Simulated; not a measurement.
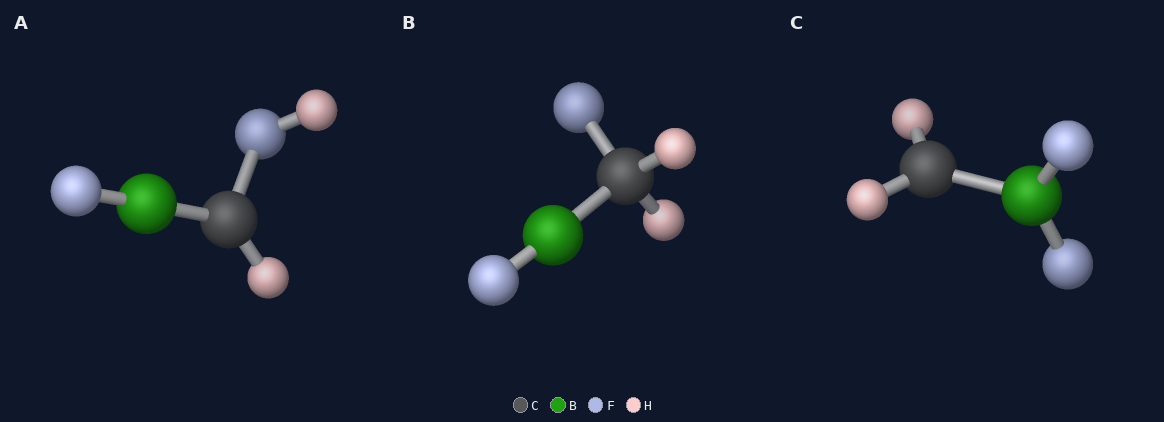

3 stationary structures of one formula. State: charge +1, singlet. Geometries: PBE0-D4/def2-TZVP. Electronic energies: RHF-CCSD(T) (frozen core)/def2-TZVPP, without zero-point energy. No frequency run is at hand to confirm each as a minimum.

Question: Rank them by energy, lowest first.

Answer: C is lowest; B lies 14.3 kcal/mol above it (Cs), A lies 71.5 kcal/mol above it (C1).

Time and hardware: 3 timed runs behind this (CCSD(T)/def2-TZVPP; inputs of 6 atoms) took 22 to 23 s of wall time each, on 2 threads of Arm Neoverse V1. The hosts were shared with other jobs. The program was a development build.
